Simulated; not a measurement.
# C₉H₁₂MoO₃ (charge +1): geometry relaxation (part 2 of 2)

Continued. System: C₉H₁₂MoO₃ (fac-Mo(C2H4)3(CO)3), charge +1, multiplicity 2. Method: UKS PBE-D4/def2-SVP. The geometry: PBE-D4/def2-SVP start.

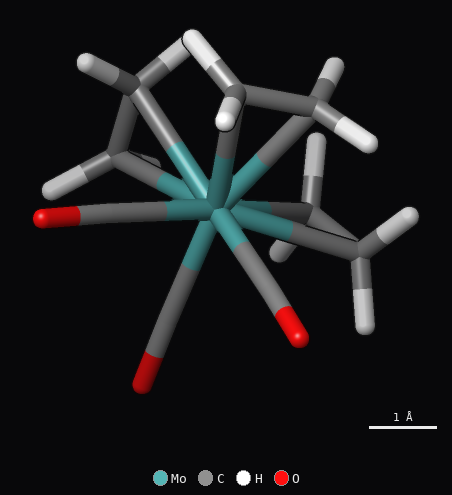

Figure 1. The geometry at step 6 of the log (stick view, seen at a tilt).

Trajectory as extended XYZ (Å, eV, eV/Å), 4 of the 8 frames kept, from step=1 to step=8:
```
25
Properties=species:S:1:pos:R:3:forces:R:3 step=1 energy=-17490.26266
Mo   -0.2918   -0.3021   -0.2972    0.8650   0.8933   0.8800
C     0.2682   -0.4152    2.0498   -0.4854  -0.5470   0.2528
C    -1.1194   -0.4914    2.0208    0.2156   0.0689   0.3205
H     0.8674   -1.3302    2.1744    0.0002  -0.0072   0.0758
H     0.7703    0.5309    2.3021    0.0370   0.0880  -0.1663
H    -1.7439    0.3908    2.2284    0.0108   0.0211  -0.0037
H    -1.6345   -1.4611    2.1004    0.0062  -0.0505  -0.0379
C    -0.2525   -0.4299   -2.2788    0.0895  -0.1156  -2.0451
O    -0.2555   -0.5445   -3.4400    0.0188   0.1261   1.2537
C     2.0449    0.2960   -0.4210    0.2583  -0.4889  -0.5383
C     2.0399   -1.0931   -0.4717    0.3144   0.2214   0.0657
H     2.1593    0.8805   -1.3468    0.0769   0.0011  -0.0070
H     2.2879    0.8198    0.5158   -0.1666   0.0358   0.0875
H     2.2577   -1.6976    0.4219   -0.0023   0.0108   0.0191
H     2.1286   -1.6244   -1.4318   -0.0376   0.0041  -0.0504
C    -2.2738   -0.2980   -0.4258   -2.0479   0.0549  -0.1197
O    -3.4347   -0.3219   -0.5406    1.2538   0.0407   0.1265
C    -0.4540    2.0421    0.2615   -0.5412   0.2397  -0.4929
C    -0.5068    2.0126   -1.1272    0.0603   0.3191   0.2159
H    -1.3807    2.1503    0.8457   -0.0088   0.0773   0.0002
H     0.4793    2.3096    0.7793    0.0899  -0.1636   0.0383
H     0.3820    2.2354   -1.7369    0.0199  -0.0026   0.0110
H    -1.4691    2.0759   -1.6581   -0.0496  -0.0373   0.0042
C    -0.3868   -2.2857   -0.2598   -0.0822  -2.0444   0.0903
O    -0.4818   -3.4486   -0.2644    0.1048   1.2548   0.0197
25
Properties=species:S:1:pos:R:3:forces:R:3 step=3 energy=-17490.53590
Mo   -0.2548   -0.2638   -0.2594    0.1072   0.1101   0.1082
C     0.2429   -0.5751    2.1136    0.0631   0.1676  -0.0074
C    -1.1420   -0.5107    2.1056    0.0279   0.1745   0.0461
H     0.7654   -1.5358    2.2548   -0.0187   0.0415  -0.0258
H     0.8388    0.3459    2.3117   -0.1275  -0.2936  -0.0819
H    -1.6775    0.4298    2.3329    0.0978  -0.1190  -0.0857
H    -1.7473   -1.4315    2.1638    0.0256   0.0379  -0.0295
C    -0.2074   -0.3889   -2.2764   -0.0203   0.0394  -0.1598
O    -0.2053   -0.5065   -3.4251    0.0321   0.0048   0.1037
C     2.1086    0.2690   -0.5802   -0.0090   0.0675   0.1652
C     2.1246   -1.1144   -0.4908    0.0442   0.0327   0.1715
H     2.2408    0.7765   -1.5502   -0.0250  -0.0192   0.0429
H     2.2964    0.8849    0.3298   -0.0790  -0.1342  -0.2905
H     2.3614   -1.6289    0.4589   -0.0867   0.0924  -0.1187
H     2.1931   -1.7351   -1.4006   -0.0291   0.0254   0.0371
C    -2.2723   -0.2523   -0.3859   -0.1606  -0.0224   0.0402
O    -3.4208   -0.2711   -0.5040    0.1033   0.0335   0.0040
C    -0.6142    2.1029    0.2337    0.1643  -0.0045   0.0660
C    -0.5268    2.0967   -1.1500    0.1725   0.0478   0.0315
H    -1.5857    2.2276    0.7403    0.0434  -0.0250  -0.0185
H     0.2932    2.3167    0.8447   -0.2894  -0.0864  -0.1316
H     0.4183    2.3404   -1.6698   -0.1186  -0.0874   0.0947
H    -1.4384    2.1394   -1.7704    0.0379  -0.0277   0.0255
C    -0.3464   -2.2826   -0.2137    0.0417  -0.1595  -0.0192
O    -0.4445   -3.4331   -0.2133    0.0029   0.1037   0.0320
25
Properties=species:S:1:pos:R:3:forces:R:3 step=6 energy=-17490.59073 accepted=F
Mo   -0.2459   -0.2542   -0.2501   -0.1764  -0.1821  -0.1773
C     0.2821   -0.6730    2.0545    0.5456  -0.2532  -0.0154
C    -1.0637   -0.4126    2.0834   -0.5598   0.0490  -0.0033
H     0.6529   -1.6992    2.1800    0.0667  -0.0781   0.0161
H     1.0136    0.1274    2.2391    0.1362   0.1185   0.0149
H    -1.4496    0.5814    2.3207   -0.1200   0.2005   0.0845
H    -1.7811   -1.2409    2.1536   -0.1117  -0.0692   0.0406
C    -0.2471   -0.3873   -2.2752    0.1010   0.0679   0.0575
O    -0.2511   -0.5135   -3.4204   -0.0228  -0.0051  -0.0834
C     2.0494    0.3055   -0.6780   -0.0245   0.5387  -0.2624
C     2.1005   -1.0351   -0.3945    0.0073  -0.5588   0.0597
H     2.1689    0.6606   -1.7105    0.0149   0.0660  -0.0786
H     2.2215    1.0536    0.1097    0.0124   0.1376   0.1157
H     2.3441   -1.3997    0.6060    0.0874  -0.1146   0.2008
H     2.1829   -1.7656   -1.2102    0.0430  -0.1107  -0.0673
C    -2.2708   -0.2922   -0.3830    0.0564   0.1037   0.0653
O    -3.4157   -0.3180   -0.5094   -0.0829  -0.0241  -0.0037
C    -0.7122    2.0428    0.2704   -0.2641  -0.0194   0.5457
C    -0.4295    2.0760   -1.0707    0.0605  -0.0015  -0.5654
H    -1.7466    2.1514    0.6235   -0.0801   0.0141   0.0665
H     0.0723    2.2406    1.0154    0.1164   0.0167   0.1392
H     0.5668    2.3299   -1.4397    0.2012   0.0886  -0.1168
H    -1.2464    2.1323   -1.8022   -0.0688   0.0398  -0.1127
C    -0.3445   -2.2814   -0.2532    0.0652   0.0595   0.1028
O    -0.4510   -3.4286   -0.2591   -0.0031  -0.0840  -0.0229
25
Properties=species:S:1:pos:R:3:forces:R:3 step=8 energy=-17490.62815
Mo   -0.2588   -0.2679   -0.2634    0.0007   0.0029   0.0042
C     0.2804   -0.7005    2.0484   -0.0197   0.0036   0.0150
C    -1.0744   -0.4083    2.0955   -0.0069  -0.0113  -0.0044
H     0.6386   -1.7341    2.1778   -0.0085   0.0134  -0.0038
H     1.0312    0.0923    2.2236   -0.0079  -0.0168  -0.0067
H    -1.4404    0.5991    2.3412    0.0038  -0.0139   0.0120
H    -1.8136   -1.2223    2.1760    0.0160   0.0174   0.0159
C    -0.2324   -0.3694   -2.2908   -0.0068  -0.0127   0.0082
O    -0.2215   -0.4723   -3.4390    0.0008   0.0115  -0.0026
C     2.0432    0.3035   -0.7054    0.0154  -0.0205   0.0040
C     2.1136   -1.0453   -0.3909   -0.0049  -0.0075  -0.0103
H     2.1665    0.6467   -1.7449   -0.0034  -0.0081   0.0128
H     2.2055    1.0701    0.0747   -0.0064  -0.0075  -0.0160
H     2.3657   -1.3901    0.6224    0.0124   0.0035  -0.0130
H     2.2066   -1.7964   -1.1925    0.0160   0.0162   0.0165
C    -2.2864   -0.2773   -0.3649    0.0101  -0.0074  -0.0131
O    -3.4347   -0.2874   -0.4678   -0.0031   0.0013   0.0119
C    -0.7395    2.0358    0.2688    0.0039   0.0160  -0.0215
C    -0.4258    2.0885   -1.0810   -0.0103  -0.0048  -0.0071
H    -1.7810    2.1478    0.6097    0.0135  -0.0037  -0.0080
H     0.0375    2.2240    1.0327   -0.0166  -0.0067  -0.0081
H     0.5833    2.3515   -1.4302   -0.0141   0.0120   0.0036
H    -1.2286    2.1553   -1.8336    0.0166   0.0165   0.0164
C    -0.3260   -2.2968   -0.2380   -0.0122   0.0093  -0.0074
O    -0.4091   -3.4466   -0.2283    0.0114  -0.0027   0.0013
```

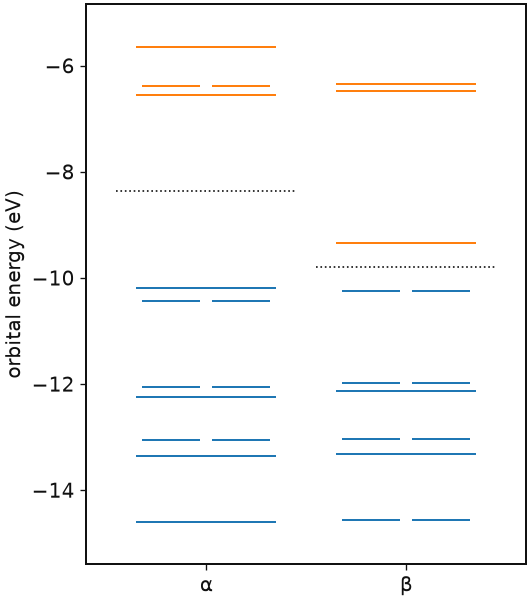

Figure 2. Orbital energies near the frontier for α and β spins; the dotted line parts filled from empty levels, and levels within 0.02 eV of each other stand side by side. α: highest filled −10.18 eV, lowest empty −6.55 eV, 3.63 eV apart; β: highest filled −10.25 eV, lowest empty −9.34 eV, 0.91 eV apart.

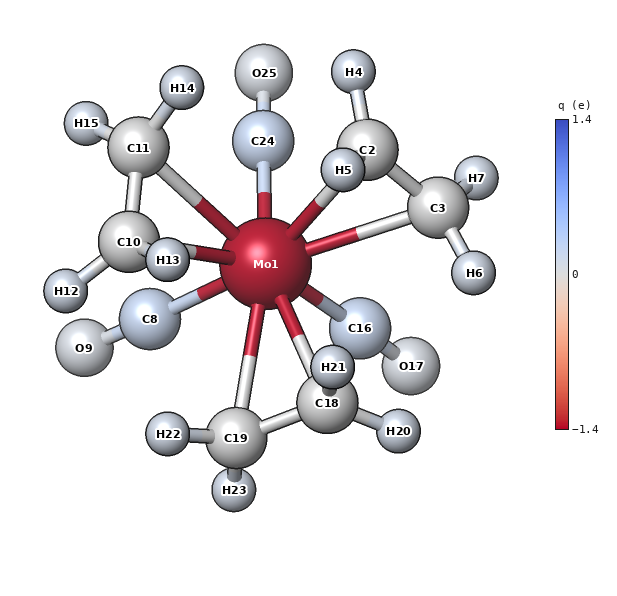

Figure 3. Mulliken charges, as the colour of each atom (ball-and-stick view, seen on its broad side; atoms are numbered from 1 in the order of the input). By element: Mo −1.37, C 0.00 to +0.23, H +0.11 to +0.13 and O +0.07 e.

The run was set up as follows.

Input:
```yaml
crystal:
  periodic: [false, false, false]
  atoms:
    - {symbol: Mo, position_ang: [-0.291806, -0.302138, -0.297201]}
    - {symbol: C, position_ang: [0.268164, -0.415229, 2.049829]}
    - {symbol: C, position_ang: [-1.119421, -0.491409, 2.020788]}
    - {symbol: H, position_ang: [0.867376, -1.330245, 2.174443]}
    - {symbol: H, position_ang: [0.770316, 0.530880, 2.302057]}
    - {symbol: H, position_ang: [-1.743906, 0.390774, 2.228408]}
    - {symbol: H, position_ang: [-1.634494, -1.461130, 2.100361]}
    - {symbol: C, position_ang: [-0.252471, -0.429938, -2.278835]}
    - {symbol: O, position_ang: [-0.255532, -0.544475, -3.439991]}
    - {symbol: C, position_ang: [2.044902, 0.295959, -0.421000]}
    - {symbol: C, position_ang: [2.039871, -1.093104, -0.471698]}
    - {symbol: H, position_ang: [2.159341, 0.880524, -1.346791]}
    - {symbol: H, position_ang: [2.287863, 0.819756, 0.515754]}
    - {symbol: H, position_ang: [2.257723, -1.697600, 0.421858]}
    - {symbol: H, position_ang: [2.128551, -1.624407, -1.431820]}
    - {symbol: C, position_ang: [-2.273793, -0.298022, -0.425808]}
    - {symbol: O, position_ang: [-3.434684, -0.321905, -0.540553]}
    - {symbol: C, position_ang: [-0.454017, 2.042055, 0.261490]}
    - {symbol: C, position_ang: [-0.506791, 2.012638, -1.127160]}
    - {symbol: H, position_ang: [-1.380724, 2.150341, 0.845712]}
    - {symbol: H, position_ang: [0.479338, 2.309601, 0.779295]}
    - {symbol: H, position_ang: [0.381988, 2.235398, -1.736891]}
    - {symbol: H, position_ang: [-1.469117, 2.075903, -1.658095]}
    - {symbol: C, position_ang: [-0.386837, -2.285658, -0.259790]}
    - {symbol: O, position_ang: [-0.481839, -3.448568, -0.264383]}
basis:
  gaussian: {orbitals: def2-SVP}
total_charge: 1
magnetization: {spin_polarized: true, initial_magnetization: 1}
hamiltonian: {xc: pbe, dispersion: d4}
scf: {lower_state_search: "off"}
output: {orbitals: {seedname: orbitals}}
relax: {f_tol: 0.03, max_steps: 70}
```

Launched with:
```bash
dft run in.yaml --threads 4 --pin off --events-out ev --progress --plain --max-ram 9574MiB
```

Results in brief:

- outcome: converged
- total energy: −17490.6282 eV
- mean-field energy: −17489.7601 eV
- dispersion energy: −0.8681 eV
- ⟨S²⟩: 0.753
- HOMO (either spin): −10.18 eV
- LUMO (either spin): −9.34 eV
- largest force (length of the vector) at the end: 0.029 eV/Å
- hardware: 4 threads of Intel Xeon @ 2.50GHz, 180 GiB of memory available, shared host
- wall time: 5.2 min (CPU time 9.4 min)
- peak memory: 0.78 GiB
